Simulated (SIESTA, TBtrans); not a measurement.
# Transport through 9 atomic layers of GaAs(001), As-terminated, between Pt(100) leads (relaxed at zero bias, lead layers held)

Which level of theory is enough for the transmission of 9 atomic layers of GaAs(001), As-terminated, between Pt(100) leads (relaxed at zero bias, lead layers held)? The current runs along the third cell vector; the first and last atoms are layers of the leads.

Main program and level: SIESTA 5.4.2 and TBtrans 5.4.2; PBE, numerical atomic orbitals (DZP), PseudoDojo norm-conserving files converted to PSML; other levels are named step by step, in the first sound run; inputs show where later runs differ.

### 1. Starting point

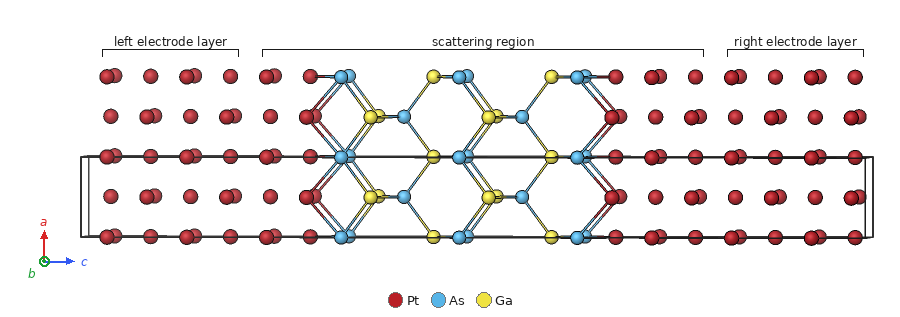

The cell as given, from the side, with the c axis across the page (platinum red, arsenic blue, gallium yellow). 2×1×1 cells are drawn. Some periodic images of atoms are drawn too.

The cell holds 35 atoms: 26 Pt, 5 As and 4 Ga. Cell: a = 3.970 Å, b = 3.970 Å, c = 39.015 Å, α = 90.0°, β = 90.0°, γ = 90.0°. Regions: left electrode layer, 8 atoms (8 Pt); scattering region, 19 atoms (10 Pt, 5 As and 4 Ga); right electrode layer, 8 atoms (8 Pt). The structure's axis is c.

### 2. Relaxation with the leads held

The cell was put together by a script, and a conductance hangs on how the channel binds, so the channel relaxes first, in a cell of fixed length. The input lists the atoms that are held; the electrode layers are among them, since they must match the electrode run.

RELAX.fdf reads:

```
SystemLabel RELAX
NumberOfAtoms 35
NumberOfSpecies 3
%block ChemicalSpeciesLabel
  1 78 Pt
  2 33 As
  3 31 Ga
%endblock ChemicalSpeciesLabel
LatticeConstant 1.0 Ang
%block LatticeVectors
  3.970000 0.000000 0.000000
  0.000000 3.970000 0.000000
  0.000000 0.000000 39.014639
%endblock LatticeVectors
AtomicCoordinatesFormat Ang
%block AtomicCoordinatesAndAtomicSpecies
  0.000000 0.000000 0.992500 1
  1.985000 1.985000 0.992500 1
  1.985000 0.000000 2.977500 1
  0.000000 1.985000 2.977500 1
  0.000000 0.000000 4.962500 1
  1.985000 1.985000 4.962500 1
  1.985000 0.000000 6.947500 1
  0.000000 1.985000 6.947500 1
  0.000000 0.000000 8.932500 1
  1.985000 1.985000 8.932500 1
  1.985000 0.000000 10.917500 1
  0.000000 1.985000 10.917500 1
  0.000000 0.000000 12.642804 2
  1.985000 0.000000 14.110808 3
  1.985000 1.985000 15.578812 2
  0.000000 1.985000 17.046816 3
  0.000000 0.000000 18.514819 2
  1.985000 0.000000 19.982823 3
  1.985000 1.985000 21.450827 2
  0.000000 1.985000 22.918830 3
  0.000000 0.000000 24.386834 2
  1.985000 0.000000 26.112139 1
  0.000000 1.985000 26.112139 1
  0.000000 0.000000 28.097139 1
  1.985000 1.985000 28.097139 1
  1.985000 0.000000 30.082139 1
  0.000000 1.985000 30.082139 1
  0.000000 0.000000 32.067139 1
  1.985000 1.985000 32.067139 1
  1.985000 0.000000 34.052139 1
  0.000000 1.985000 34.052139 1
  0.000000 0.000000 36.037139 1
  1.985000 1.985000 36.037139 1
  1.985000 0.000000 38.022139 1
  0.000000 1.985000 38.022139 1
%endblock AtomicCoordinatesAndAtomicSpecies
XC.Functional GGA
XC.Authors PBE
PAO.BasisSize DZP
PAO.EnergyShift 0.01 Ry
PAO.SplitNorm 0.15
Mesh.Cutoff 200 Ry
ElectronicTemperature 1200 K
Spin non-polarized
MaxSCFIterations 100
SCF.MustConverge false
SCF.DM.Tolerance 0.001
SCF.H.Tolerance 0.01 eV
SCF.Mixer.Method Pulay
SCF.Mixer.Weight 0.1
SCF.Mixer.History 8
WriteMullikenPop 1
%block kgrid.MonkhorstPack
  4 0 0 0.0
  0 4 0 0.0
  0 0 1 0.0
%endblock kgrid.MonkhorstPack
Diag.ParallelOverK true
MD.TypeOfRun Broyden
MD.Steps 14
MD.MaxForceTol 0.1 eV/Ang
MD.MaxDispl 0.15 Ang
Geometry.Must.Converge false
WriteForces true
WriteMDXmol true
%block Geometry.Constraints
  atom [1 -- 8]
  atom [28 -- 35]
%endblock Geometry.Constraints
```

The run is started by

```console
$ OMP_NUM_THREADS=1 mpirun -n 4 siesta RELAX.fdf > relax.out
```

Log:

```text
[set-up: chosen lines alone; mixer, timer, moment and ruler lines and repeats of a warning are left out throughout]
                           *  WELCOME TO SIESTA  *
reinit: Reading from file RELAX.fdf
reinit: System Label: RELAX
Semicore shell(s) with  8 electrons included in the valence for Pt
Semicore shell(s) with 10 electrons included in the valence for As
Semicore shell(s) with 10 electrons included in the valence for Ga
%block PAO.Basis                 # Define Basis set
# WARNING: This information might be incomplete!
Pt                    5                    # Species label, number of l-shells
 n=5   0   1                         # n, l, Nzeta
   2.496
   1.000
 n=6   0   2                         # n, l, Nzeta
   6.393      4.658
   1.000      1.000
 n=5   1   1                         # n, l, Nzeta
   2.949
   1.000
 n=6   1   1                         # n, l, Nzeta
   6.393
   1.000
 n=5   2   2                         # n, l, Nzeta
   4.859      3.270
   1.000      1.000
As                    4                    # Species label, number of l-shells
 n=4   0   2                         # n, l, Nzeta
   4.878      3.442
   1.000      1.000
 n=4   1   2                         # n, l, Nzeta
   6.330      4.543
   1.000      1.000
 n=3   2   1                         # n, l, Nzeta
   2.547
   1.000
 n=4   2   1                         # n, l, Nzeta
   6.330
   1.000
Ga                    4                    # Species label, number of l-shells
 n=4   0   2                         # n, l, Nzeta
   5.761      4.135
   1.000      1.000
 n=4   1   2                         # n, l, Nzeta
   7.969      5.866
   1.000      1.000
 n=3   2   1                         # n, l, Nzeta
   3.094
   1.000
 n=4   2   1                         # n, l, Nzeta
   7.969
   1.000
%endblock PAO.Basis
siesta: System type = bulk
initatomlists: Number of atoms, orbitals, and projectors:     35   656   994
redata: Spin configuration                          = none
redata: Mesh Cutoff                                 =   200.0000 Ry
redata: Max. number of SCF Iter                     =      100
Total number of electrons:   595.000000
siesta: k-grid: Number of k-points = 11
  [ 1 -- 8 ]
  [ 28 -- 35 ]
                        Begin Broyden opt. move =      0
Attempting to read DM from file... Failed...
InitMesh: MESH = 36 x 36 x 360 = 466560
InitMesh: Mesh cutoff (required, used) =   200.000   227.262 Ry
[...]
iscf     Eharris(eV)        E_KS(eV)     FreeEng(eV)     dDmax    Ef(eV) dHmax(eV)
   scf:    1  -105634.496256  -111954.152538  -111955.677611  1.011788  0.102369390.584739
   scf:    2  1136496.172385   280928.451645   280928.040981 53.258226 -2.997394**********
   scf:    3   -94893.803823  -111433.227488  -111433.865683 53.537259 -1.221029285.563627
   scf:    4  -110822.123975  -114242.444260  -114243.687755  0.904574 -1.608245226.900870
   scf:    5  -115265.255185  -114908.351678  -114909.765994  0.256557 -1.690143 91.946595
   scf:    6  -114380.006995  -114939.692817  -114941.082036  0.243984 -1.642299 92.027989
   scf:    7  -114957.445943  -114957.477683  -114958.874997  0.038475 -1.650401 89.588553
   scf:    8  -112467.059223  -114417.785681  -114419.034019  0.499683 -1.896449183.971244
   scf:    9  -115248.931602  -114915.851987  -114917.291141  0.158091 -2.086954 97.422825
   scf:   10  -114748.155849  -114840.315341  -114841.730447  0.071981 -2.038808118.363258
   scf:   11  -114180.800936  -114935.689644  -114937.137564  0.382650 -2.405274103.047390
   scf:   12  -115086.549861  -115108.297965  -115109.876035  0.149472 -2.482172  7.186676
[... 127 or more further cycles, with the geometry moves between them ...]
   scf:    8  -115111.077520  -115109.163251  -115110.703873  0.011129 -2.549659  7.683349
   scf:    9  -115110.734348  -115110.295402  -115111.834513  0.007274 -2.551416  1.832888
   scf:   10  -115110.257745  -115110.351844  -115111.889693  0.003776 -2.552264  1.196282
   scf:   11  -115110.243178  -115110.307663  -115111.845543  0.001465 -2.552319  2.142676
   scf:   12  -115110.371265  -115110.380238  -115111.916999  0.004196 -2.554575  0.143855
   scf:   13  -115110.380397  -115110.380751  -115111.917730  0.000434 -2.554216  0.067423
   scf:   14  -115110.380778  -115110.380779  -115111.917751  0.000200 -2.554058  0.057907
   scf:   15  -115110.380843  -115110.380834  -115111.917823  0.000125 -2.554008  0.033620
   scf:   16  -115110.380877  -115110.380862  -115111.917846  0.000159 -2.553873  0.029821
   scf:   17  -115110.380771  -115110.380832  -115111.917858  0.000342 -2.553561  0.028560
   scf:   18  -115110.380766  -115110.380825  -115111.917855  0.000117 -2.553555  0.028978
   scf:   19  -115110.380895  -115110.380871  -115111.917875  0.000087 -2.553564  0.006979
SCF Convergence by DM+H criterion
max |DM_out - DM_in|         :     0.0000865873
max |H_out - H_in|      (eV) :     0.0069787546
SCF cycle converged after 19 iterations
[...]
siesta: E_KS(eV) =          -115110.3809
[...]
Max    0.088344    constrained
[...]
outcoor: Relaxed atomic coordinates (Ang):
[...]
siesta: Final energy (eV):
siesta:  Band Struct. =  -18359.126842
siesta:       Kinetic =   43562.991705
siesta:       Hartree =  127795.793153
siesta:         Edftu =       0.000000
siesta:       Eso     =       0.000000
siesta:    Ext. field =       0.000000
siesta:         Exch. =  -21015.959842
siesta:         Corr. =   -1305.319238
siesta:     Bulk bias =       0.000000
siesta:   Exch.-corr. =  -22321.279080
siesta:  Ion-electron = -301809.350622
siesta:       Ion-ion =   37661.463972
siesta:       Ekinion =       0.000000
siesta: D3 dispersion =       0.000000
siesta:         Total = -115110.380871
siesta:         Fermi =      -2.553564
[...]
WARNING: BASIS_ENTHALPY and BASIS_HARRIS_ENTHALPY files are deprecated. They will be removed in future releases.
[...]
Job completed
Job completed
```

Run time: 13 min. Hardware: 4 MPI ranks of Arm Neoverse V1, shared host; peak memory 1.3 GiB.

Step by step:

| step | energy less that of the first step (eV) |
| --- | --- |
| 1 | 0.0000 |
| 2 | -0.1535 |
| 3 | -0.3306 |
| 4 | -0.3433 |
| 5 | -0.3589 |
| 6 | -0.3620 |

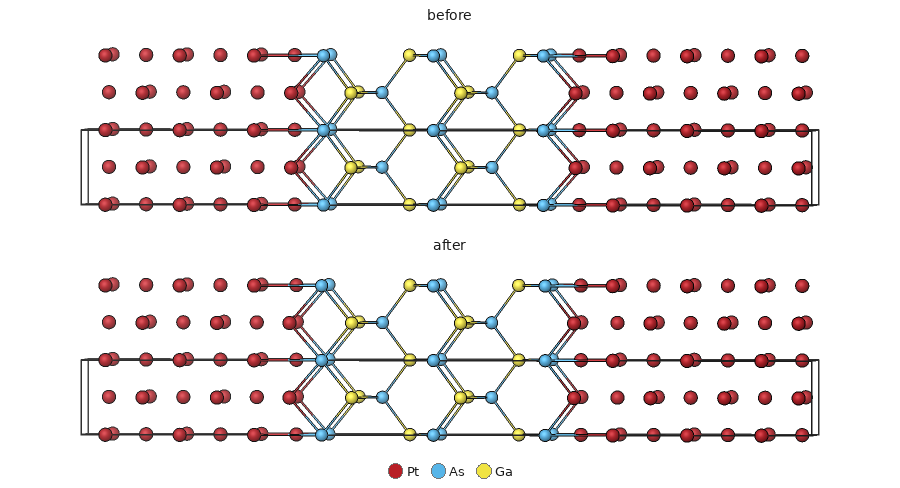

Before and after, at one scale.

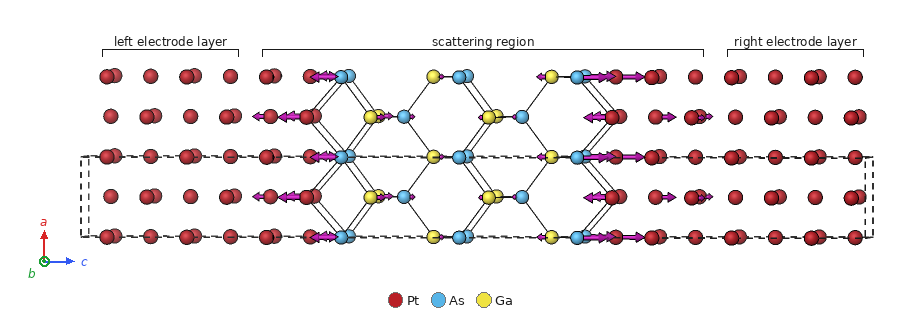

Displacements in the relaxation, exaggerated; the longest in the cell stands for 0.10 Å. 2×1×1 cells are drawn. Some periodic images of atoms are drawn too.

The atoms that moved most (Å):

| atom | dx | dy | dz | length |
| --- | --- | --- | --- | --- |
| As13 | 0.000 | 0.000 | -0.099 | 0.099 |
| As21 | 0.000 | 0.000 | 0.098 | 0.098 |
| Pt23 | 0.000 | 0.000 | 0.090 | 0.090 |
| Pt11 | 0.000 | 0.000 | -0.088 | 0.088 |
| Pt22 | 0.000 | 0.000 | -0.086 | 0.086 |
| Pt12 | 0.000 | 0.000 | 0.085 | 0.085 |
| Pt25 | 0.000 | 0.000 | 0.057 | 0.057 |
| Pt10 | 0.000 | 0.000 | -0.047 | 0.047 |

Final coordinates:

```xyz
35
Lattice="3.9700 0.0000 0.0000 0.0000 3.9700 0.0000 0.0000 0.0000 39.0146" Properties=species:S:1:pos:R:3 pbc="T T T"
Pt    0.0000    0.0000    0.9925
Pt    1.9850    1.9850    0.9925
Pt    1.9850    0.0000    2.9775
Pt    0.0000    1.9850    2.9775
Pt    0.0000    0.0000    4.9625
Pt    1.9850    1.9850    4.9625
Pt    1.9850    0.0000    6.9475
Pt    0.0000    1.9850    6.9475
Pt    0.0000    0.0000    8.9400
Pt    1.9850    1.9850    8.8858
Pt    1.9850    0.0000   10.8293
Pt    0.0000    1.9850   11.0024
As    0.0000    0.0000   12.5442
Ga    1.9850    0.0000   14.1473
As    1.9850    1.9850   15.6003
Ga    0.0000    1.9850   17.0674
As    0.0000    0.0000   18.5165
Ga    1.9850    0.0000   19.9644
As    1.9850    1.9850   21.4320
Ga    0.0000    1.9850   22.8818
As    0.0000    0.0000   24.4845
Pt    1.9850    0.0000   26.0259
Pt    0.0000    1.9850   26.2022
Pt    0.0000    0.0000   28.0939
Pt    1.9850    1.9850   28.1538
Pt    1.9850    0.0000   30.1113
Pt    0.0000    1.9850   30.0861
Pt    0.0000    0.0000   32.0671
Pt    1.9850    1.9850   32.0671
Pt    1.9850    0.0000   34.0521
Pt    0.0000    1.9850   34.0521
Pt    0.0000    0.0000   36.0371
Pt    1.9850    1.9850   36.0371
Pt    1.9850    0.0000   38.0221
Pt    0.0000    1.9850   38.0221
```

This step gave:

| Item | Value |
| --- | --- |
| free energy | -115111.9179 eV |
| Fermi energy | -2.554 eV |
| orbitals | 656 |
| largest force component on a free atom | 0.08834 eV/Å |
| geometry steps | 7 |

The path lists 6 of the run's 7 geometries; the energy of the last one is missing from the table. From the first geometry to the last the energy changes by -0.367 eV.

### 3. One principal layer of the lead

This step: PBE, numerical atomic orbitals (DZP), PseudoDojo norm-conserving files converted to PSML; periodic bulk run (SIESTA 5.4.2).

System of this step: principal layer of the lead. The cell holds 8 atoms: 8 Pt. Cell: a = 3.970 Å, b = 3.970 Å, c = 7.940 Å, α = 90.0°, β = 90.0°, γ = 90.0°. The structure's axis is c.

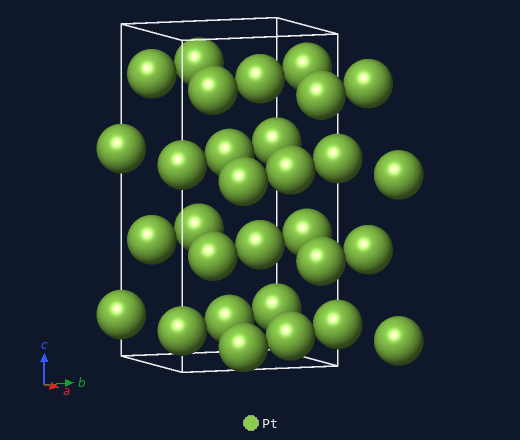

The cell of this step (platinum green). 2×1×1 cells are drawn. Some periodic images of atoms are drawn too.

First the electrode alone: a periodic run of one principal layer, saved for the self-energies. Its Fermi level is the reference for all that follows.

ELEC.fdf reads:

```
SystemLabel ELEC
NumberOfAtoms 8
NumberOfSpecies 3
%block ChemicalSpeciesLabel
  1 78 Pt
  2 33 As
  3 31 Ga
%endblock ChemicalSpeciesLabel
LatticeConstant 1.0 Ang
%block LatticeVectors
  3.970000 0.000000 0.000000
  0.000000 3.970000 0.000000
  0.000000 0.000000 7.940000
%endblock LatticeVectors
AtomicCoordinatesFormat Ang
%block AtomicCoordinatesAndAtomicSpecies
  0.000000 0.000000 0.992500 1
  1.985000 1.985000 0.992500 1
  1.985000 0.000000 2.977500 1
  0.000000 1.985000 2.977500 1
  0.000000 0.000000 4.962500 1
  1.985000 1.985000 4.962500 1
  1.985000 0.000000 6.947500 1
  0.000000 1.985000 6.947500 1
%endblock AtomicCoordinatesAndAtomicSpecies
XC.Functional GGA
XC.Authors PBE
PAO.BasisSize DZP
PAO.EnergyShift 0.01 Ry
PAO.SplitNorm 0.15
Mesh.Cutoff 300 Ry
ElectronicTemperature 300 K
Spin non-polarized
MaxSCFIterations 200
SCF.MustConverge true
SCF.DM.Tolerance 0.0001
SCF.H.Tolerance 0.001 eV
SCF.Mixer.Method Pulay
SCF.Mixer.Weight 0.05
SCF.Mixer.History 10
WriteMullikenPop 1
%block kgrid.MonkhorstPack
  8 0 0 0.0
  0 8 0 0.0
  0 0 12 0.0
%endblock kgrid.MonkhorstPack
Diag.ParallelOverK true
TS.HS.Save true
TS.DE.Save true
```

The run is started by

```console
$ OMP_NUM_THREADS=1 mpirun -n 4 siesta ELEC.fdf > periodic.lead.out
```

Log:

```text
[set-up: chosen lines alone; mixer, timer, moment and ruler lines and repeats of a warning are left out throughout]
                           *  WELCOME TO SIESTA  *
reinit: Reading from file ELEC.fdf
reinit: System Label: ELEC
Semicore shell(s) with  8 electrons included in the valence for Pt
Semicore shell(s) with 10 electrons included in the valence for As
Semicore shell(s) with 10 electrons included in the valence for Ga
%block PAO.Basis                 # Define Basis set
# WARNING: This information might be incomplete!
Pt                    5                    # Species label, number of l-shells
 n=5   0   1                         # n, l, Nzeta
   2.496
   1.000
 n=6   0   2                         # n, l, Nzeta
   6.393      4.658
   1.000      1.000
 n=5   1   1                         # n, l, Nzeta
   2.949
   1.000
 n=6   1   1                         # n, l, Nzeta
   6.393
   1.000
 n=5   2   2                         # n, l, Nzeta
   4.859      3.270
   1.000      1.000
As                    4                    # Species label, number of l-shells
 n=4   0   2                         # n, l, Nzeta
   4.878      3.442
   1.000      1.000
 n=4   1   2                         # n, l, Nzeta
   6.330      4.543
   1.000      1.000
 n=3   2   1                         # n, l, Nzeta
   2.547
   1.000
 n=4   2   1                         # n, l, Nzeta
   6.330
   1.000
Ga                    4                    # Species label, number of l-shells
 n=4   0   2                         # n, l, Nzeta
   5.761      4.135
   1.000      1.000
 n=4   1   2                         # n, l, Nzeta
   7.969      5.866
   1.000      1.000
 n=3   2   1                         # n, l, Nzeta
   3.094
   1.000
 n=4   2   1                         # n, l, Nzeta
   7.969
   1.000
%endblock PAO.Basis
siesta: System type = bulk
initatomlists: Number of atoms, orbitals, and projectors:      8   152   256
redata: Spin configuration                          = none
redata: Mesh Cutoff                                 =   300.0000 Ry
redata: Max. number of SCF Iter                     =      200
Total number of electrons:   144.000000
siesta: k-grid: Number of k-points = 424
Attempting to read DM from file... Failed...
InitMesh: MESH = 48 x 48 x 90 = 207360
InitMesh: Mesh cutoff (required, used) =   300.000   355.096 Ry
[...]
iscf     Eharris(eV)        E_KS(eV)     FreeEng(eV)     dDmax    Ef(eV) dHmax(eV)
   scf:    1   -28371.127373   -28402.120645   -28402.149347  1.024533  0.466691  9.488851
   scf:    2   -28409.007988   -28405.614736   -28405.644278  0.077536  0.211273  8.510720
   scf:    3   -28426.274392   -28419.865586   -28419.902505  0.588561 -2.044163  0.101860
   scf:    4   -28419.871325   -28419.872344   -28419.909075  0.014690 -1.982768  0.155258
   scf:    5   -28419.874592   -28419.873744   -28419.911260  0.011533 -2.054573  0.011317
   scf:    6   -28419.873745   -28419.873745   -28419.911264  0.000118 -2.055221  0.009503
   scf:    7   -28419.873738   -28419.873744   -28419.911273  0.000676 -2.060501  0.000355
mix: Pulay -- inversion failed, > SVD [rank/size] 3 / 6
   scf:    8   -28419.873744   -28419.873744   -28419.911273  0.000019 -2.060435  0.000077
SCF Convergence by DM+H criterion
max |DM_out - DM_in|         :     0.0000192685
max |H_out - H_in|      (eV) :     0.0000774599
SCF cycle converged after 8 iterations
[...]
siesta: E_KS(eV) =           -28419.8737
[...]
Max    0.005025    constrained
[...]
siesta: Final energy (eV):
siesta:  Band Struct. =   -4672.665857
siesta:       Kinetic =    8100.713363
siesta:       Hartree =    4254.473955
siesta:         Edftu =       0.000000
siesta:       Eso     =       0.000000
siesta:    Ext. field =       0.000000
siesta:         Exch. =   -4855.865259
siesta:         Corr. =    -313.940213
siesta:     Bulk bias =       0.000000
siesta:   Exch.-corr. =   -5169.805471
siesta:  Ion-electron =  -17576.542011
siesta:       Ion-ion =  -18028.713579
siesta:       Ekinion =       0.000000
siesta: D3 dispersion =       0.000000
siesta:         Total =  -28419.873744
siesta:         Fermi =      -2.060435
[...]
WARNING: BASIS_ENTHALPY and BASIS_HARRIS_ENTHALPY files are deprecated. They will be removed in future releases.
[...]
Mulliken Atomic Populations:
Atom #   charge [q] valence [e]  Species
     1     0.000000   18.000000  Pt
     2    -0.000000   18.000000  Pt
     3     0.000000   18.000000  Pt
     4    -0.000000   18.000000  Pt
     5     0.000000   18.000000  Pt
     6    -0.000000   18.000000  Pt
     7     0.000000   18.000000  Pt
     8    -0.000000   18.000000  Pt
--------------------
 Total     0.000000
[...]
Job completed
Job completed
```

Run time: 26 s. Hardware: 4 MPI ranks; peak memory 0.84 GiB.

This step gave:

* free energy: -28419.9113 eV
* Fermi energy: -2.060 eV
* orbitals: 152
* largest coupling past the next principal layer: 0 eV

SIESTA lists orbital radii in bohr. The longest on the lead's atoms, 6.39 bohr, is 3.38 Å, so two such orbitals overlap up to 6.77 Å; the nearest atoms of layers two apart are 10.12 Å apart. The projectors of the pseudopotentials let the Hamiltonian reach a little farther than the overlap.

A principal layer may touch only the next one. The stored Hamiltonian has no element past the next layer.

(Part 1 of 3 ends here.)

[Logs are printed without paths, hosts, clocks, repeated set-up lines and the standing remarks that a program may print on its own settings, such as how far it seeks lower states.]

[Hosts, paths, dates, database ids (printed as entryN), source tags and the programs' standing remarks are cut or masked in the printed files.]

[The hand estimate by Mott's formula is printed only where it lies within 25 % of the full integral.]
